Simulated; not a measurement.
## Molecular dynamics, with input and output: GaH₄Cl (part 1 of 3)

System: GaH₄Cl.
Method: RKS B3LYP-D4/def2-SVP.

It belongs to a series of runs on one base structure; here: dynamics from the highest image of the converged band. Figures and captions count atoms from 1; the log counts them from 0 in places.

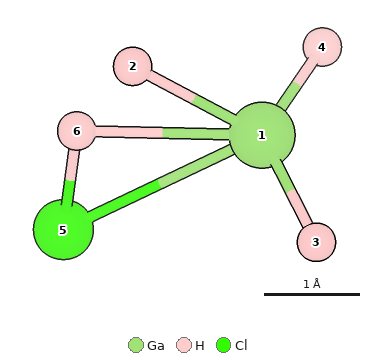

*The structure as given in the input (ball-and-stick view, seen at a tilt; atoms are numbered from 1 in the order of the input). Sticks mark near contacts.*

Bond lengths as drawn: Cl–Ga 2.56 Å, Cl–H 1.50 Å and Ga–H 1.56 to 1.95 Å.

**Summary**

```tsv
quantity	value
outcome	finished
mean temperature over the second half	1574 K
trajectory	200 steps, 100 fs
ensemble	nve
temperature in the input	100.0 K
time step	0.5 fs
potential energy (last step)	−64956.8545 eV
mean-field energy (last step)	−64956.7510 eV
largest force (length of the vector) (last step)	2.921 eV/Å
hardware	1 thread of AMD EPYC (Zen 3), 32 GiB of memory available, shared host
wall time	8.7 min
peak memory	0.15 GiB
```

So short a trajectory is not equilibrated.

**Input file**
```yaml
crystal:
  periodic: [false, false, false]
  atoms:
    - { symbol: Ga, position_ang: [0.008886, -0.097047, -0.014752] }
    - { symbol: H, position_ang: [0.018456, 0.046585, 1.676601] }
    - { symbol: H, position_ang: [1.426817, 0.146343, -0.60798] }
    - { symbol: H, position_ang: [-1.42904, 0.072879, -0.585105] }
    - { symbol: Cl, position_ang: [0.076855, -2.454931, 0.985714] }
    - { symbol: H, position_ang: [0.047626, -1.107028, 1.654523] }
basis:
  gaussian: { orbitals: def2-SVP }
hamiltonian:
  xc: b3lyp
  dispersion: d4
md:
  timestep: 0.5
  n_steps: 200
  ensemble: nve
  temperature: 100.0
  initial_velocities: maxwell_boltzmann
  seed: 6703
```

Run as:
```bash
dft run input.yaml --threads 1 --pin off --max-ram 2048MiB --backend cpu --events-out ev --progress --plain --runs-dir out
```

**Output**
```
Engine: dft, x86_64-unknown-linux-gnu
Functional definition: B3LYP
  parameter a0 = 0.2
  parameter ax = 0.72
  parameter ac = 0.81
  exchange = (1 - a0 - ax)*slater_x + ax*b88_x + a0*exact_x
  correlation = (1 - ac)*vwn_rpa_c + ac*lyp_c
733 factors; integrals over basis functions are off by at most 2.9e-4 eV
mean field evaluation 1: about -64955.4059 eV, gradient 2.4e1 eV
mean field evaluation 2: about -64955.3202 eV, gradient 2.8e1 eV
mean field evaluation 4: about -64956.1954 eV, gradient 4.8e-1 eV
mean field evaluation 8: about -64956.1933 eV, gradient 1.7e-2 eV
mean field -64956.19328399 eV, -2387.0960742975 hartree, gradient 8.2e-5 eV, S^2 0.000000; 0 other end points of the search recorded, 0 dependent functions left out
the calculation of the forces begins
reference -64956.19351164 eV, -2387.0960826634 hartree; 26, 26 occupied and 44, 44 virtual orbitals, 733 factors
md step     0: t =     0.00 fs  T =   100.0 K  F+E_penalty+E_count = -64956.35610470 eV  E_kin = 0.051704 eV  conserved = -64956.30440070 eV  (22 SCF iters)
these checks for a lower state are left out or cut short: starts, cluster_reference, orbital_swaps, neighbouring_geometries, increment
733 factors; integrals over basis functions are off by at most 3.0e-4 eV
mean field evaluation 16: about -64956.1925 eV, gradient 2.6e-2 eV
mean field -64956.19245565 eV, -2387.0960438565 hartree, gradient 4.0e-5 eV, S^2 0.000000; 0 other end points of the search recorded, 0 dependent functions left out
the calculation of the forces begins
reference -64956.19268349 eV, -2387.0960522293 hartree; 26, 26 occupied and 44, 44 virtual orbitals, 733 factors
md step     1: t =     0.50 fs  T =    98.3 K  F+E_penalty+E_count = -64956.35521400 eV  E_kin = 0.050824 eV  conserved = -64956.30439034 eV  (23 SCF iters)
[... from here on the SCF iterations and repeated set-up lines of each step are left out, up to the last step ...]
md step     2: t =     1.00 fs  T =    94.6 K  F+E_penalty+E_count = -64956.35325917 eV  E_kin = 0.048888 eV  conserved = -64956.30437163 eV  (23 SCF iters)
md step     3: t =     1.50 fs  T =    89.3 K  F+E_penalty+E_count = -64956.35052511 eV  E_kin = 0.046178 eV  conserved = -64956.30434734 eV  (23 SCF iters)
md step     4: t =     2.00 fs  T =    83.3 K  F+E_penalty+E_count = -64956.34738845 eV  E_kin = 0.043068 eV  conserved = -64956.30432060 eV  (23 SCF iters)
md step     5: t =     2.50 fs  T =    77.3 K  F+E_penalty+E_count = -64956.34426883 eV  E_kin = 0.039974 eV  conserved = -64956.30429437 eV  (22 SCF iters)
md step     6: t =     3.00 fs  T =    72.2 K  F+E_penalty+E_count = -64956.34158156 eV  E_kin = 0.037310 eV  conserved = -64956.30427136 eV  (22 SCF iters)
md step     7: t =     3.50 fs  T =    68.5 K  F+E_penalty+E_count = -64956.33969544 eV  E_kin = 0.035442 eV  conserved = -64956.30425335 eV  (22 SCF iters)
md step     8: t =     4.00 fs  T =    67.0 K  F+E_penalty+E_count = -64956.33890020 eV  E_kin = 0.034658 eV  conserved = -64956.30424190 eV  (22 SCF iters)
md step     9: t =     4.50 fs  T =    68.0 K  F+E_penalty+E_count = -64956.33938266 eV  E_kin = 0.035145 eV  conserved = -64956.30423782 eV  (22 SCF iters)
md step    10: t =     5.00 fs  T =    71.5 K  F+E_penalty+E_count = -64956.34121395 eV  E_kin = 0.036973 eV  conserved = -64956.30424104 eV  (22 SCF iters)
md step    11: t =     5.50 fs  T =    77.6 K  F+E_penalty+E_count = -64956.34434832 eV  E_kin = 0.040097 eV  conserved = -64956.30425145 eV  (23 SCF iters)
md step    12: t =     6.00 fs  T =    85.8 K  F+E_penalty+E_count = -64956.34863102 eV  E_kin = 0.044363 eV  conserved = -64956.30426769 eV  (23 SCF iters)
md step    13: t =     6.50 fs  T =    95.8 K  F+E_penalty+E_count = -64956.35381868 eV  E_kin = 0.049531 eV  conserved = -64956.30428794 eV  (23 SCF iters)
md step    14: t =     7.00 fs  T =   107.0 K  F+E_penalty+E_count = -64956.35960929 eV  E_kin = 0.055299 eV  conserved = -64956.30430979 eV  (23 SCF iters)
md step    15: t =     7.50 fs  T =   118.7 K  F+E_penalty+E_count = -64956.36568157 eV  E_kin = 0.061351 eV  conserved = -64956.30433039 eV  (23 SCF iters)
md step    16: t =     8.00 fs  T =   130.3 K  F+E_penalty+E_count = -64956.37174125 eV  E_kin = 0.067395 eV  conserved = -64956.30434636 eV  (23 SCF iters)
md step    17: t =     8.50 fs  T =   141.6 K  F+E_penalty+E_count = -64956.37757193 eV  E_kin = 0.073216 eV  conserved = -64956.30435569 eV  (23 SCF iters)
md step    18: t =     9.00 fs  T =   152.3 K  F+E_penalty+E_count = -64956.38307824 eV  E_kin = 0.078723 eV  conserved = -64956.30435488 eV  (23 SCF iters)
md step    19: t =     9.50 fs  T =   162.4 K  F+E_penalty+E_count = -64956.38832559 eV  E_kin = 0.083982 eV  conserved = -64956.30434341 eV  (22 SCF iters)
md step    20: t =    10.00 fs  T =   172.6 K  F+E_penalty+E_count = -64956.39355453 eV  E_kin = 0.089233 eV  conserved = -64956.30432129 eV  (23 SCF iters)
md step    21: t =    10.50 fs  T =   183.5 K  F+E_penalty+E_count = -64956.39917507 eV  E_kin = 0.094884 eV  conserved = -64956.30429098 eV  (23 SCF iters)
md step    22: t =    11.00 fs  T =   196.3 K  F+E_penalty+E_count = -64956.40572981 eV  E_kin = 0.101474 eV  conserved = -64956.30425570 eV  (23 SCF iters)
md step    23: t =    11.50 fs  T =   212.0 K  F+E_penalty+E_count = -64956.41383397 eV  E_kin = 0.109613 eV  conserved = -64956.30422086 eV  (23 SCF iters)
md step    24: t =    12.00 fs  T =   231.9 K  F+E_penalty+E_count = -64956.42409107 eV  E_kin = 0.119899 eV  conserved = -64956.30419214 eV  (23 SCF iters)
md step    25: t =    12.50 fs  T =   256.9 K  F+E_penalty+E_count = -64956.43699909 eV  E_kin = 0.132824 eV  conserved = -64956.30417502 eV  (23 SCF iters)
md step    26: t =    13.00 fs  T =   287.6 K  F+E_penalty+E_count = -64956.45286016 eV  E_kin = 0.148686 eV  conserved = -64956.30417458 eV  (23 SCF iters)
md step    27: t =    13.50 fs  T =   324.0 K  F+E_penalty+E_count = -64956.47170764 eV  E_kin = 0.167515 eV  conserved = -64956.30419259 eV  (23 SCF iters, 3 dispersion substeps)
md step    28: t =    14.00 fs  T =   365.6 K  F+E_penalty+E_count = -64956.49327494 eV  E_kin = 0.189047 eV  conserved = -64956.30422778 eV  (23 SCF iters, 3 dispersion substeps)
md step    29: t =    14.50 fs  T =   411.5 K  F+E_penalty+E_count = -64956.51701710 eV  E_kin = 0.212742 eV  conserved = -64956.30427505 eV  (23 SCF iters, 3 dispersion substeps)
md step    30: t =    15.00 fs  T =   460.1 K  F+E_penalty+E_count = -64956.54219333 eV  E_kin = 0.237868 eV  conserved = -64956.30432550 eV  (23 SCF iters, 3 dispersion substeps)
md step    31: t =    15.50 fs  T =   509.9 K  F+E_penalty+E_count = -64956.56800322 eV  E_kin = 0.263633 eV  conserved = -64956.30437021 eV  (22 SCF iters, 3 dispersion substeps)
md step    32: t =    16.00 fs  T =   559.6 K  F+E_penalty+E_count = -64956.59374076 eV  E_kin = 0.289341 eV  conserved = -64956.30439985 eV  (23 SCF iters, 3 dispersion substeps)
md step    33: t =    16.50 fs  T =   608.3 K  F+E_penalty+E_count = -64956.61893524 eV  E_kin = 0.314526 eV  conserved = -64956.30440968 eV  (23 SCF iters, 3 dispersion substeps)
md step    34: t =    17.00 fs  T =   655.7 K  F+E_penalty+E_count = -64956.64342943 eV  E_kin = 0.339030 eV  conserved = -64956.30439992 eV  (23 SCF iters, 3 dispersion substeps)
md step    35: t =    17.50 fs  T =   702.1 K  F+E_penalty+E_count = -64956.66737718 eV  E_kin = 0.363001 eV  conserved = -64956.30437633 eV  (23 SCF iters, 3 dispersion substeps)
md step    36: t =    18.00 fs  T =   748.1 K  F+E_penalty+E_count = -64956.69115758 eV  E_kin = 0.386810 eV  conserved = -64956.30434794 eV  (22 SCF iters, 3 dispersion substeps)
md step    37: t =    18.50 fs  T =   794.7 K  F+E_penalty+E_count = -64956.71523267 eV  E_kin = 0.410907 eV  conserved = -64956.30432536 eV  (23 SCF iters, 3 dispersion substeps)
md step    38: t =    19.00 fs  T =   842.6 K  F+E_penalty+E_count = -64956.73998670 eV  E_kin = 0.435670 eV  conserved = -64956.30431714 eV  (23 SCF iters, 3 dispersion substeps)
md step    39: t =    19.50 fs  T =   892.1 K  F+E_penalty+E_count = -64956.76559658 eV  E_kin = 0.461270 eV  conserved = -64956.30432681 eV  (23 SCF iters, 3 dispersion substeps)
md step    40: t =    20.00 fs  T =   943.1 K  F+E_penalty+E_count = -64956.79197863 eV  E_kin = 0.487627 eV  conserved = -64956.30435115 eV  (23 SCF iters, 3 dispersion substeps)
md step    41: t =    20.50 fs  T =   995.0 K  F+E_penalty+E_count = -64956.81884109 eV  E_kin = 0.514462 eV  conserved = -64956.30437942 eV  (23 SCF iters, 3 dispersion substeps)
md step    42: t =    21.00 fs  T =  1047.2 K  F+E_penalty+E_count = -64956.84584141 eV  E_kin = 0.541443 eV  conserved = -64956.30439826 eV  (23 SCF iters, 3 dispersion substeps)
md step    43: t =    21.50 fs  T =  1099.3 K  F+E_penalty+E_count = -64956.87278216 eV  E_kin = 0.568383 eV  conserved = -64956.30439890 eV  (22 SCF iters, 3 dispersion substeps)
md step    44: t =    22.00 fs  T =  1151.4 K  F+E_penalty+E_count = -64956.89972756 eV  E_kin = 0.595342 eV  conserved = -64956.30438573 eV  (23 SCF iters, 3 dispersion substeps)
md step    45: t =    22.50 fs  T =  1204.1 K  F+E_penalty+E_count = -64956.92692099 eV  E_kin = 0.622544 eV  conserved = -64956.30437724 eV  (23 SCF iters, 3 dispersion substeps)
md step    46: t =    23.00 fs  T =  1257.4 K  F+E_penalty+E_count = -64956.95449691 eV  E_kin = 0.650102 eV  conserved = -64956.30439529 eV  (23 SCF iters, 3 dispersion substeps)
md step    47: t =    23.50 fs  T =  1310.7 K  F+E_penalty+E_count = -64956.98215617 eV  E_kin = 0.677709 eV  conserved = -64956.30444746 eV  (22 SCF iters, 3 dispersion substeps)
md step    48: t =    24.00 fs  T =  1362.6 K  F+E_penalty+E_count = -64957.00906248 eV  E_kin = 0.704544 eV  conserved = -64956.30451832 eV  (22 SCF iters, 3 dispersion substeps)
md step    49: t =    24.50 fs  T =  1410.9 K  F+E_penalty+E_count = -64957.03408701 eV  E_kin = 0.729510 eV  conserved = -64956.30457746 eV  (23 SCF iters, 3 dispersion substeps)
md step    50: t =    25.00 fs  T =  1453.8 K  F+E_penalty+E_count = -64957.05627301 eV  E_kin = 0.751673 eV  conserved = -64956.30459974 eV  (22 SCF iters, 3 dispersion substeps)
md step    51: t =    25.50 fs  T =  1490.5 K  F+E_penalty+E_count = -64957.07522805 eV  E_kin = 0.770650 eV  conserved = -64956.30457833 eV  (23 SCF iters, 3 dispersion substeps)
md step    52: t =    26.00 fs  T =  1521.6 K  F+E_penalty+E_count = -64957.09123047 eV  E_kin = 0.786704 eV  conserved = -64956.30452675 eV  (23 SCF iters, 3 dispersion substeps)
md step    53: t =    26.50 fs  T =  1548.4 K  F+E_penalty+E_count = -64957.10503077 eV  E_kin = 0.800563 eV  conserved = -64956.30446809 eV  (23 SCF iters, 3 dispersion substeps)
md step    54: t =    27.00 fs  T =  1572.6 K  F+E_penalty+E_count = -64957.11749736 eV  E_kin = 0.813073 eV  conserved = -64956.30442412 eV  (23 SCF iters, 3 dispersion substeps)
md step    55: t =    27.50 fs  T =  1595.4 K  F+E_penalty+E_count = -64957.12928186 eV  E_kin = 0.824874 eV  conserved = -64956.30440766 eV  (23 SCF iters, 3 dispersion substeps)
md step    56: t =    28.00 fs  T =  1617.3 K  F+E_penalty+E_count = -64957.14063041 eV  E_kin = 0.836214 eV  conserved = -64956.30441678 eV  (23 SCF iters, 3 dispersion substeps)
md step    57: t =    28.50 fs  T =  1638.1 K  F+E_penalty+E_count = -64957.15141185 eV  E_kin = 0.846977 eV  conserved = -64956.30443502 eV  (23 SCF iters, 3 dispersion substeps)
md step    58: t =    29.00 fs  T =  1657.4 K  F+E_penalty+E_count = -64957.16136177 eV  E_kin = 0.856922 eV  conserved = -64956.30443952 eV  (23 SCF iters, 3 dispersion substeps)
md step    59: t =    29.50 fs  T =  1674.9 K  F+E_penalty+E_count = -64957.17043004 eV  E_kin = 0.866015 eV  conserved = -64956.30441480 eV  (23 SCF iters, 3 dispersion substeps)
md step    60: t =    30.00 fs  T =  1691.6 K  F+E_penalty+E_count = -64957.17900968 eV  E_kin = 0.874643 eV  conserved = -64956.30436715 eV  (22 SCF iters, 3 dispersion substeps)
md step    61: t =    30.50 fs  T =  1708.8 K  F+E_penalty+E_count = -64957.18782911 eV  E_kin = 0.883502 eV  conserved = -64956.30432663 eV  (22 SCF iters, 3 dispersion substeps)
md step    62: t =    31.00 fs  T =  1727.5 K  F+E_penalty+E_count = -64957.19749815 eV  E_kin = 0.893172 eV  conserved = -64956.30432567 eV  (23 SCF iters, 3 dispersion substeps)
md step    63: t =    31.50 fs  T =  1747.7 K  F+E_penalty+E_count = -64957.20801716 eV  E_kin = 0.903644 eV  conserved = -64956.30437268 eV  (25 SCF iters, 3 dispersion substeps)
md step    64: t =    32.00 fs  T =  1768.2 K  F+E_penalty+E_count = -64957.21865885 eV  E_kin = 0.914217 eV  conserved = -64956.30444172 eV  (26 SCF iters, 3 dispersion substeps)
md step    65: t =    32.50 fs  T =  1786.9 K  F+E_penalty+E_count = -64957.22836660 eV  E_kin = 0.923877 eV  conserved = -64956.30448968 eV  (25 SCF iters, 3 dispersion substeps)
md step    66: t =    33.00 fs  T =  1802.4 K  F+E_penalty+E_count = -64957.23639474 eV  E_kin = 0.931905 eV  conserved = -64956.30448925 eV  (25 SCF iters, 3 dispersion substeps)
md step    67: t =    33.50 fs  T =  1814.7 K  F+E_penalty+E_count = -64957.24273324 eV  E_kin = 0.938290 eV  conserved = -64956.30444284 eV  (25 SCF iters, 3 dispersion substeps)
md step    68: t =    34.00 fs  T =  1825.2 K  F+E_penalty+E_count = -64957.24808305 eV  E_kin = 0.943707 eV  conserved = -64956.30437562 eV  (25 SCF iters, 3 dispersion substeps)
md step    69: t =    34.50 fs  T =  1835.7 K  F+E_penalty+E_count = -64957.25347082 eV  E_kin = 0.949151 eV  conserved = -64956.30431935 eV  (25 SCF iters, 3 dispersion substeps)
md step    70: t =    35.00 fs  T =  1848.0 K  F+E_penalty+E_count = -64957.25976325 eV  E_kin = 0.955467 eV  conserved = -64956.30429625 eV  (25 SCF iters, 3 dispersion substeps)
md step    71: t =    35.50 fs  T =  1862.6 K  F+E_penalty+E_count = -64957.26732593 eV  E_kin = 0.963016 eV  conserved = -64956.30431016 eV  (25 SCF iters, 3 dispersion substeps)
md step    72: t =    36.00 fs  T =  1879.2 K  F+E_penalty+E_count = -64957.27596166 eV  E_kin = 0.971616 eV  conserved = -64956.30434539 eV  (24 SCF iters, 3 dispersion substeps)
md step    73: t =    36.50 fs  T =  1896.9 K  F+E_penalty+E_count = -64957.28514713 eV  E_kin = 0.980773 eV  conserved = -64956.30437385 eV  (28 SCF iters, 3 dispersion substeps)
md step    74: t =    37.00 fs  T =  1914.9 K  F+E_penalty+E_count = -64957.29446171 eV  E_kin = 0.990091 eV  conserved = -64956.30437062 eV  (28 SCF iters, 3 dispersion substeps)
md step    75: t =    37.50 fs  T =  1933.4 K  F+E_penalty+E_count = -64957.30397239 eV  E_kin = 0.999642 eV  conserved = -64956.30433024 eV  (28 SCF iters, 3 dispersion substeps)
md step    76: t =    38.00 fs  T =  1953.5 K  F+E_penalty+E_count = -64957.31430040 eV  E_kin = 1.010022 eV  conserved = -64956.30427850 eV  (27 SCF iters, 3 dispersion substeps)
md step    77: t =    38.50 fs  T =  1976.6 K  F+E_penalty+E_count = -64957.32623065 eV  E_kin = 1.021975 eV  conserved = -64956.30425560 eV  (27 SCF iters, 3 dispersion substeps)
md step    78: t =    39.00 fs  T =  2003.3 K  F+E_penalty+E_count = -64957.34009249 eV  E_kin = 1.035803 eV  conserved = -64956.30428983 eV  (23 SCF iters, 3 dispersion substeps)
md step    79: t =    39.50 fs  T =  2032.7 K  F+E_penalty+E_count = -64957.35536292 eV  E_kin = 1.050994 eV  conserved = -64956.30436858 eV  (27 SCF iters, 3 dispersion substeps)
md step    80: t =    40.00 fs  T =  2062.5 K  F+E_penalty+E_count = -64957.37084683 eV  E_kin = 1.066396 eV  conserved = -64956.30445118 eV  (27 SCF iters, 3 dispersion substeps)
md step    81: t =    40.50 fs  T =  2090.3 K  F+E_penalty+E_count = -64957.38529069 eV  E_kin = 1.080792 eV  conserved = -64956.30449834 eV  (27 SCF iters, 3 dispersion substeps)
md step    82: t =    41.00 fs  T =  2114.9 K  F+E_penalty+E_count = -64957.39797482 eV  E_kin = 1.093476 eV  conserved = -64956.30449857 eV  (27 SCF iters, 3 dispersion substeps)
md step    83: t =    41.50 fs  T =  2136.1 K  F+E_penalty+E_count = -64957.40890028 eV  E_kin = 1.104432 eV  conserved = -64956.30446846 eV  (27 SCF iters, 3 dispersion substeps)
md step    84: t =    42.00 fs  T =  2154.8 K  F+E_penalty+E_count = -64957.41854186 eV  E_kin = 1.114105 eV  conserved = -64956.30443720 eV  (27 SCF iters, 3 dispersion substeps)
md step    85: t =    42.50 fs  T =  2171.9 K  F+E_penalty+E_count = -64957.42739768 eV  E_kin = 1.122968 eV  conserved = -64956.30442929 eV  (27 SCF iters, 3 dispersion substeps)
md step    86: t =    43.00 fs  T =  2187.8 K  F+E_penalty+E_count = -64957.43561117 eV  E_kin = 1.131158 eV  conserved = -64956.30445296 eV  (27 SCF iters, 3 dispersion substeps)
md step    87: t =    43.50 fs  T =  2201.7 K  F+E_penalty+E_count = -64957.44284235 eV  E_kin = 1.138345 eV  conserved = -64956.30449705 eV  (27 SCF iters, 3 dispersion substeps)
```
